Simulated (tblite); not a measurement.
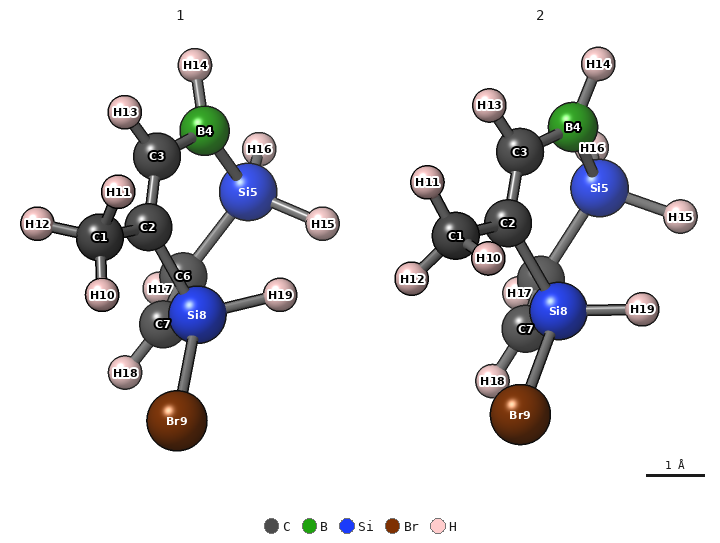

Two geometries of C5H10BBrSi2, drawn at one scale. One is the start of a relaxation, the other its converged end. A ball-and-stick model, seen from a free direction.

These are results of GFN2-xTB geometry optimisation, gas phase (tblite 0.8.0), not measurements. 

### Which geometry has the lower energy?

Structure 2 is the relaxed one. The largest move after the best rigid fit is that of H11, 1.01 Å. Largest moves by element: H 1.01 Å, Br 0.31 Å, B 0.20 Å, Si 0.16 Å, C 0.10 Å. Near-neighbour distances that change, for instance: Si5–Si8 3.418 → 3.372 Å, C1–H11 1.134 → 1.089 Å, Si5–C6 1.850 → 1.895 Å, C1–H12 1.124 → 1.090 Å. Bond angles that change, for instance: C7–Si8–H19 106.2° → 116.4°, B4–Si5–C6 105.8° → 115.0°, C6–Si5–H16 113.0° → 104.0°. Among other motions, torsion angles change about C1–C2 by about 55°, B4–Si5 by about 35°, C3–B4 by about 25°. Over 122 geometry steps the energy falls by 0.530 eV. The run took 1.5 s on 1 thread of Arm Neoverse V1, on a shared host.
